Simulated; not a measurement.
**HfCo: single-point calculation**

System: HfCo (2 atoms in the cell).
Method: DFT, PBE, plane waves, PAW, spin-polarised.

The structure was built on a prototype by a generator; it need not be a known phase. Figures and captions count atoms from 1; the log counts them from 0 in places.

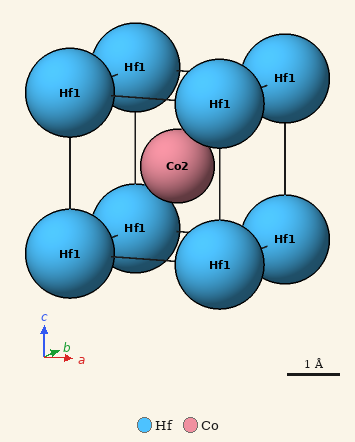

**Figure 1.** The structure as given in the input (spheres-only view of the cell of the calculation, seen slightly off an axis; atoms are numbered from 1 in the order of the input).

### Input
```yaml
crystal:
  lattice:
    - [3.1639975046, 0.0, 0.0]
    - [0.0, 3.1639975046, 0.0]
    - [0.0, 0.0, 3.1639975046]
  atoms:
    - { symbol: Hf, position: [0.0, 0.0, 0.0] }
    - { symbol: Co, position: [0.5, 0.5, 0.5], spin: 1.5 }
basis:
  ecutwfc: 420
  ecutrho_ratio: 4
kpoints:
  mp_grid: { grid: [10, 10, 10] }
hamiltonian:
  xc: pbe
scf:
  occupations: { method: methfessel_paxton, width: 0.025 }
output:
  forces: true
  stress: true
  write_density: true
  write_potential: true
  elf: true
  volumetric_format: npy
magnetization:
  spin_polarized: true
```

Hardware: 4 threads of Intel Xeon (Sapphire Rapids), 32 GiB of memory available, shared host.

Launched with:
```bash
dft run input.yaml --threads 4 --pin off --max-ram 9216MiB --backend cpu --events-out ev --progress --plain --runs-dir out
```

### Output
```
Engine: dft, x86_64-unknown-linux-gnu
Pseudopotentials: kind: paw
Pseudopotential: Hf, paw, valence charge 26, recommended cutoff 420 eV (normal), Hf.paw
Pseudopotential: Co, paw, valence charge 17, recommended cutoff 420 eV (normal), Co.paw
Functional definition: PBE
  parameter kappa = 0.804
  parameter beta = 0.06672455060314922
  exchange = pbe_x(kappa = kappa, mu = beta*pi^2/3)
  correlation = pbe_c(beta = beta)
Crystal: 2 atoms, lattice volume = 31.674 Å³
Basis set: ecut = 420 eV, 619 PW (Γ), exchange–correlation on 48×48×48 points (8 copies of the dense FFT grid, shifted against one another)
Bands: 27, of which v1, the nominal top of the filled ones, is band 22 counted from 1 (21 counted from 0)
Symmetry: 48 space group operations
Space group: Pm-3m (ITA 221), of the structure as read, at distance tolerance 3.2e-5 Å
Magnetic group: BNS 221.92 (UNI 1594), of the structure as read, at distance tolerance 3.2e-5 Å
k-points: 56 of 1000
Non-local potential: Hf, projectors of the file, l = 0: 3, l = 1: 2, l = 2: 2, l = 3: 3
Non-local potential: Co, projectors of the file, l = 0: 3, l = 1: 2, l = 2: 3, l = 3: 1
PAW form: soft (Blöchl's): semilocal exchange-correlation on the pseudo side does not see the compensation charge
PAW one-centre angular grid: Hf, 590 points (default); XC on 64 Gauss nodes
PAW one-centre angular grid: Co, 590 points (default); XC on 64 Gauss nodes
Initial density: superposition of atomic densities (chi_scale 0.1, normalization cell)
Starting moments: Σ|m| = 1.5 μB on 1 of 2 sites
Initial wavefunctions: pseudopotential atomic-orbital guess
Functional: x = pbe(κ = 0.804, μ = 0.2195149727645171), c = pbe(β = 0.06672455060314922)
iter 1 solved again at ethr=2.13e-3 eV; its pass at ethr=3.10e-3 eV (dr2=9.15e-1 eV) is discarded
SCF iter   1: F=—  HF=-20847.607936 eV  |F-HF|=—  |Δ(HF+E_count)|=         —  Δρ=4.73e-2 (↑4.73e-2 ↓3.54e-2)  dr2=9.17e-1  dr2_m=1.99e-1  M=0.970 μB ∫|m|=1.269 μB  β_m=0.30  ethr=2.13e-3  ⟨swp⟩=1.0  Hψ=14588  notcnv=0
Mixer restart at iter 1: flushing history
preconditioner: auto → Resta (q_TF=auto, 2.871 Å⁻¹)  ε∞=8.1  [insulator: Δε(μ)=0.036 eV  Ē_g=14.185 eV  σ=0.025 eV  W_gap=0.68  n_scr=18 (ndim 8)  ℏωp=37.9 eV  f_vac=0.000  D(μ)=0.88/eV (n_scr^D=6)  ε∞_Penn≈8.1]
spin=Collinear: Resta preconditioning applied to the charge; magnetization (m = ρ↑ − ρ↓) channel mixes plain (no charge-response kernel on spin).
SCF iter   2: F=—  HF=-20847.489208 eV  |F-HF|=—  |Δ(HF+E_count)|=   1.19e-1  Δρ=3.70e-2 (↑2.00e-2 ↓3.70e-2)  dr2=6.77e-1  dr2_m=1.42e-1  M=0.906 μB ∫|m|=1.208 μB  β_m=0.46  ethr=2.13e-3  ⟨swp⟩=2.4  Hψ=4216  notcnv=0
SCF iter   3: F=—  HF=-20847.974697 eV  |F-HF|=—  |Δ(HF+E_count)|=   4.85e-1  Δρ=2.78e-2 (↑1.32e-2 ↓2.78e-2)  dr2=4.84e-1  dr2_m=6.87e-2  M=0.884 μB ∫|m|=1.168 μB  β_m=0.65  ethr=1.58e-3  ⟨swp⟩=2.0  Hψ=4382  notcnv=0  defer=99
SCF iter   4: F=—  HF=-20848.282582 eV  |F-HF|=—  |Δ(HF+E_count)|=   3.08e-1  Δρ=1.28e-2 (↑5.11e-3 ↓1.28e-2)  dr2=5.71e-2  dr2_m=1.87e-2  M=0.774 μB ∫|m|=1.067 μB  β_m=0.76  ethr=1.13e-3  ⟨swp⟩=2.9  Hψ=5386  notcnv=0  defer=100
SCF iter   5: F=—  HF=-20848.265647 eV  |F-HF|=—  |Δ(HF+E_count)|=   1.69e-2  Δρ=9.56e-3 (↑6.46e-3 ↓9.56e-3)  dr2=5.43e-2  dr2_m=8.26e-4  M=0.795 μB ∫|m|=1.074 μB  β_m=0.83  ethr=1.33e-4  ⟨swp⟩=2.4  Hψ=5994  notcnv=0  defer=99
SCF iter   6: F=—  HF=-20848.275485 eV  |F-HF|=—  |Δ(HF+E_count)|=   9.84e-3  Δρ=6.76e-3 (↑5.03e-3 ↓6.76e-3)  dr2=3.13e-2  dr2_m=2.33e-4  M=0.799 μB ∫|m|=1.089 μB  β_m=0.92  ethr=1.26e-4  ⟨swp⟩=2.0  Hψ=3574  notcnv=0  defer=99
SCF iter   7: F=—  HF=-20848.277863 eV  |F-HF|=—  |Δ(HF+E_count)|=   2.38e-3  Δρ=9.00e-4 (↑9.00e-4 ↓8.25e-4)  dr2=5.72e-4  dr2_m=8.35e-6  M=0.794 μB ∫|m|=1.095 μB  β_m=0.67  ethr=7.27e-5  ⟨swp⟩=2.1  Hψ=4202  notcnv=0  defer=99
SCF iter   8: F=—  HF=-20848.277529 eV  |F-HF|=—  |Δ(HF+E_count)|=   3.34e-4  Δρ=2.17e-4 (↑1.60e-4 ↓2.17e-4)  dr2=6.93e-6  dr2_m=4.65e-6  M=0.794 μB ∫|m|=1.097 μB  β_m=0.84  ethr=1.33e-6  ⟨swp⟩=2.0  Hψ=5931  notcnv=0  defer=98
SCF iter   9: F=—  HF=-20848.277312 eV  |F-HF|=—  |Δ(HF+E_count)|=         —  Δρ=3.70e-4 (↑3.70e-4 ↓2.60e-4)  dr2=8.51e-5  dr2_m=4.62e-6  M=0.788 μB ∫|m|=1.100 μB  β_m=0.84  ethr=1.61e-8  ⟨swp⟩=2.9  Hψ=5922  notcnv=0  defer=98
Mixer restart at iter 9: flushing history
iteration 9: the input's own smearing fills from here on; a Gaussian of 0.025 eV has filled iterations ahead of it
SCF iter  10: F=—  HF=-20848.277446 eV  |F-HF|=—  |Δ(HF+E_count)|=   1.34e-4  S|Δr|=    0.00e0  Δρ=1.84e-3 (↑1.08e-3 ↓1.84e-3)  dr2=1.98e-3  dr2_m=4.50e-5  M=0.787 μB ∫|m|=1.093 μB  β_m=0.37  ethr=1.61e-8  ⟨swp⟩=3.0  Hψ=6080  notcnv=0  defer=98  recentre
SCF iter  11: F=—  HF=-20848.277310 eV  |F-HF|=—  |Δ(HF+E_count)|=   1.35e-4  S|Δr|=    0.00e0  Δρ=1.99e-4 (↑1.99e-4 ↓1.04e-4)  dr2=1.66e-5  dr2_m=2.45e-6  M=0.788 μB ∫|m|=1.099 μB  β_m=0.41  ethr=1.61e-8  ⟨swp⟩=3.0  Hψ=6020  notcnv=0  defer=98
SCF iter  12: F=—  HF=-20848.277312 eV  |F-HF|=—  |Δ(HF+E_count)|=   1.17e-6  S|Δr|=    0.00e0  Δρ=6.40e-5 (↑3.36e-5 ↓6.40e-5)  dr2=6.37e-7  dr2_m=5.55e-7  M=0.787 μB ∫|m|=1.099 μB  β_m=0.59  ethr=1.61e-8  ⟨swp⟩=2.0  Hψ=3466  notcnv=0  defer=98
SCF iter  13: F=-20848.277312 eV  HF=-20848.277312 eV  |F-HF|=2.16e-8  |Δ(HF+E_count)|=   3.25e-7  S|Δr|=    0.00e0  Δρ=8.78e-6 (↑5.61e-6 ↓8.78e-6)  dr2=2.80e-8  dr2_m=5.48e-9  M=0.787 μB ∫|m|=1.099 μB  ethr=2.33e-10  ⟨swp⟩=11.2  Hψ=21586  notcnv=0
SCF 1 converged in 13 iterations: F = -20848.277312 eV  dr2 = 2.80e-8
  greatest PAW one-centre occupation: 1.000 electrons in one spin orbital (limit 2), on the Co atom at site 1 (counted from 0), in its partial waves of l = 1
```

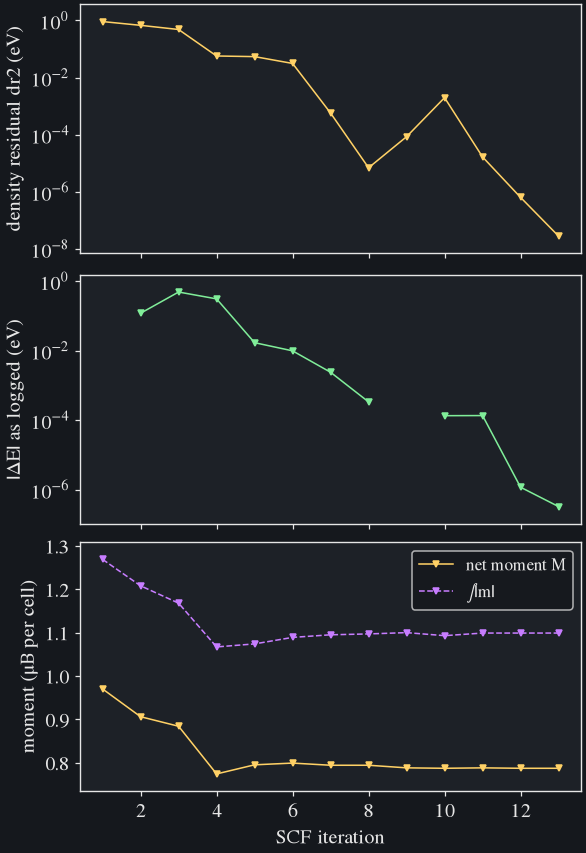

**Figure 2.** Convergence of the self-consistent field: density residual dr2, size of the energy change and magnetic moment against the SCF iteration. The residual falls unevenly and jumps up by a factor of two or more 2 times on the way down. The net moment goes from 1.0 to 0.8 μB per cell.

```
the search or the solves at the SCF's close seem to have found levels that the self-consistency loop had missed (the run counts 1). By its estimate they hold under 1e-12 electrons; where the run keeps them, the occupations were computed again with them
this state was not tested for a lower state beside it, because cold or Methfessel-Paxton smearing, or corrected tetrahedra, fill the levels in a way that the test cannot read (fill_not_monotonic; see scf.lower_state_search)
SCF converged after 13 iterations
Magnetization: 0.7873 μB (21.8937 up, 21.1063 down)
Absolute magnetization: 1.0996 μB (∫|ρ↑−ρ↓|, with the PAW one-centre terms)
Spin contamination: 0.0605 ħ² per cell (⟨S²⟩ above its minimum at these occupations)
Per-site moments (μB) at R_I (Å): [(-0.0631295671410847, 1.1302921643038457), (0.9405384336900462, 1.1302921643038457)]
Free energy (F): -20848.277312 eV
Harris-Foulkes:  -20848.277312 eV  (|F-HF|=2.16e-8)
Internal energy: -20848.277429 eV  (E = F + TS)
E sigma→0 (E₀):  -20848.277341 eV
Entropy (-TS):   0.000118 eV (0.059 meV/atom)
Fermi energy:    20.688919 eV
--- Per-component energies (eV) ---
  E_band       = -158.705320
  E_kinetic    = 880.466895
  E_local      = -7675.082419  (includes V_loc(G=0)·N_el)
  E_nonlocal   = -789.630842
  E_hartree    = 3484.224174
  E_xc         = -459.939213
  E_vxc        = -472.430677  (∫ρ·V_xc dr)
  E_paw        = -8444.727758  (= ΣΔE_a)
  E_vpaw       = 929.530710  (= ΣTr[D̂ρ^β])
  E_aug_tail   = 0.000078  (compensation charges beyond the density's cutoff)
  E_ewald      = -7843.588344
  E_smearing   = 0.000118  (= −TS)
  E_closure    = -0.000000  (closes the sum)
  Σ components = -20848.277312   (vs F -20848.277312, Δ=0.00e0)
--- Forces (eV/Å), atoms counted from 1 ---
  atom   1  Hf    -0.00000000     0.00000000     0.00000000
  atom   2  Co     0.00000000     0.00000000     0.00000000
  max |Σ_I F_I| component: 1.11e-28 eV/Å
--- Stress (GPa, compression-positive) ---
        0.049726       0.000000       0.000000
        0.000000       0.049726       0.000000
        0.000000       0.000000       0.049726
  P = ⅓ Tr σ = 0.0497 GPa (0.497 kbar)
--- Band table (eV; the first three rows and the last of 112) ---
  k-point 0 ↑: bands = ["-74.9202", "-41.2891", "-38.1950", "-38.1950", "-38.1950", "-9.7745", "-9.7745", "-9.7745", "8.7674", "8.7674", "8.7674", "8.7817", "8.7817", "8.7817", "8.7930", "12.4354", "16.5358", "16.5358", "18.8190", "18.8190", "18.8190", "21.3593", "21.3593", "25.8420", "25.8420", "25.8420", "28.3810"]
  k-point 1 ↑: bands = ["-74.9201", "-41.2873", "-38.1957", "-38.1949", "-38.1949", "-9.8203", "-9.7711", "-9.7711", "8.7654", "8.7688", "8.7688", "8.7769", "8.7829", "8.7829", "8.7918", "12.6464", "16.6203", "16.6391", "18.8099", "18.8099", "18.8461", "21.2699", "21.3929", "25.0959", "25.0959", "25.8061", "27.7433"]
  k-point 2 ↑: bands = ["-74.9200", "-41.2827", "-38.1976", "-38.1946", "-38.1946", "-9.9385", "-9.7621", "-9.7621", "8.7601", "8.7650", "8.7711", "8.7711", "8.7875", "8.7875", "8.7885", "13.2479", "16.8612", "16.8925", "18.7902", "18.7902", "18.9182", "21.0127", "21.3576", "23.9331", "23.9331", "25.7105", "26.6813"]
  k-point 55 ↓: bands = ["-73.8288", "-41.2566", "-37.1387", "-37.1387", "-37.1387", "-10.1671", "-10.1671", "-10.1671", "8.7519", "8.7519", "8.7519", "8.7558", "8.7900", "8.7900", "8.7900", "18.1479", "18.1479", "18.1479", "18.7079", "18.7079", "18.7079", "20.5979", "20.5979", "25.4562", "27.3375", "27.3375", "28.4930"]
```

### File rho_z.tsv
```
# z_ang	rho[e/angstrom^3]	rho_spin[e/angstrom^3]
# format = dft-planar-average/11
# lattice	3.163997505	0.000000000	0.000000000
# lattice	0.000000000	3.163997505	0.000000000
# lattice	0.000000000	0.000000000	3.163997505
# sites	2
# site	72	0.000000000	0.000000000	0.000000000
# site	27	1.581998752	1.581998752	1.581998752
0.000000	2.747674e0	-1.071931e-2
0.131833	2.564368e0	-9.939549e-3
0.263666	2.090966e0	-7.812107e-3
0.395500	1.507419e0	-5.272353e-3
0.527333	9.916146e-1	-2.594170e-3
0.659166	6.401900e-1	3.280835e-4
0.790999	4.668426e-1	4.504218e-3
0.922833	4.511231e-1	1.020194e-2
1.054666	5.895531e-1	1.729522e-2
1.186499	9.207832e-1	3.165972e-2
1.318332	1.465601e0	6.647725e-2
1.450166	2.061496e0	1.221869e-1
1.581999	2.333930e0	1.533080e-1
1.713832	2.061496e0	1.221869e-1
1.845665	1.465601e0	6.647725e-2
1.977498	9.207832e-1	3.165972e-2
2.109332	5.895531e-1	1.729522e-2
2.241165	4.511231e-1	1.020194e-2
2.372998	4.668426e-1	4.504218e-3
2.504831	6.401900e-1	3.280835e-4
2.636665	9.916146e-1	-2.594170e-3
2.768498	1.507419e0	-5.272353e-3
2.900331	2.090966e0	-7.812107e-3
3.032164	2.564368e0	-9.939549e-3
```

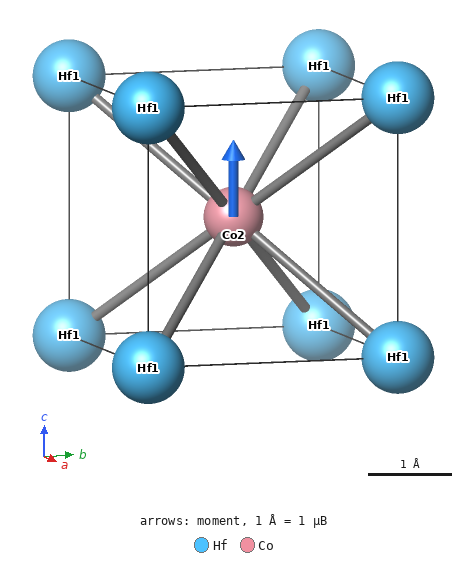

**Figure 3.** Magnetic moments of the sites as blue arrows (ball-and-stick view of the cell of the calculation, seen slightly off an axis; atoms are numbered from 1 in the order of the input); small moments hardly show. The run is collinear, so the axis drawn is arbitrary. Site moments: Co2 (0.94 μB); Hf1 (−0.06 μB). They are counted near the atoms and needn't add up to the moment of the cell.

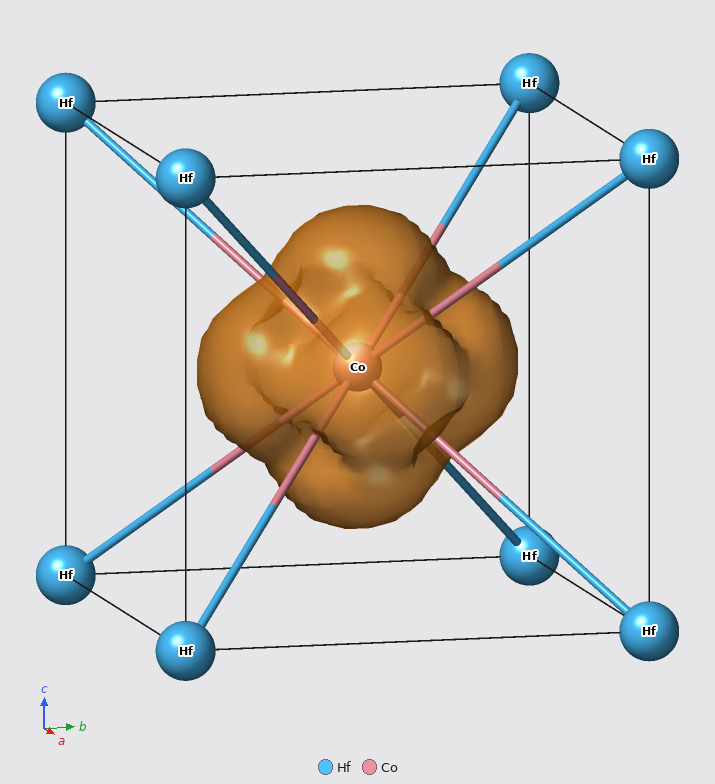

**Figure 4.** Isosurfaces of the magnetisation density (up minus down) at +0.03 (orange) and −0.03 e/Å³ (purple), seen slightly off an axis. Sticks mark near contacts. The outline is the cell set on symmetry axes. The cell of the calculation (2 atoms) carries 0.8 μB net. Only one sign reaches the isovalue. The fields are those of the smooth PAW valence density.

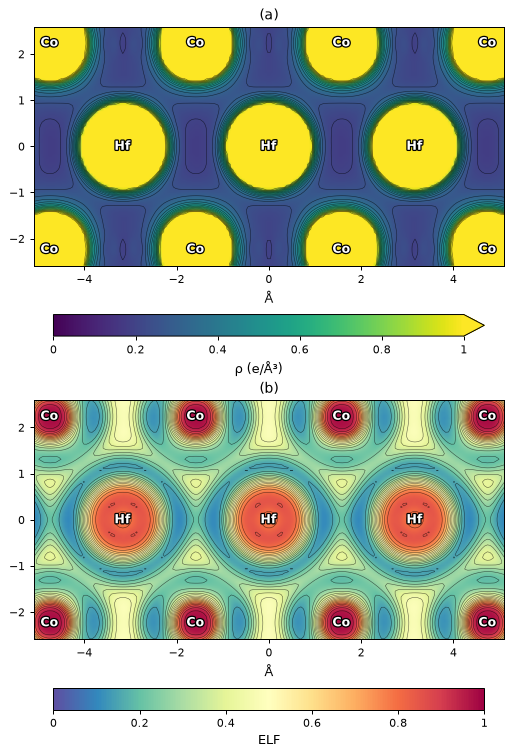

**Figure 5.** (a) valence charge density (pseudo); (b) ELF on the (011) plane of the conventional cell. Atoms in the plane: Hf and Co. Hf–Co (2.74 Å): ρ at the midpoint is about 0.28 e/Å³; the ELF is about 0.25 at the midpoint. Away from the nuclei the density in this plane falls to 0.18 e/Å³ at its lowest. The strong features right at Hf and Co lie inside the PAW spheres (semicore, d or f shells) and say nothing about bonding.

### Summary

| quantity | value |
| --- | --- |
| outcome | converged |
| space group (tolerance 0.01 Å) | Pm-3m (221) |
| electrons treated | 43 |
| free energy | −20848.2773 eV |
| Fermi energy | 20.689 eV |
| net moment of the cell | 0.79 μB |
| integrated absolute moment | 1.10 μB |
| pressure | 0.05 GPa |
| largest force (length of the vector) | under 0.001 eV/Å |
| wall time | 2.4 s (CPU time 7.8 s) |
| peak memory | 0.47 GiB |

### Remarks

Settings chosen away from the usual ones: scf.occupations.method = "methfessel_paxton", scf.occupations.width = 0.025. Warnings of the run: the state was not tested for a lower one. Spin–orbit coupling is left out, which matters for Hf.
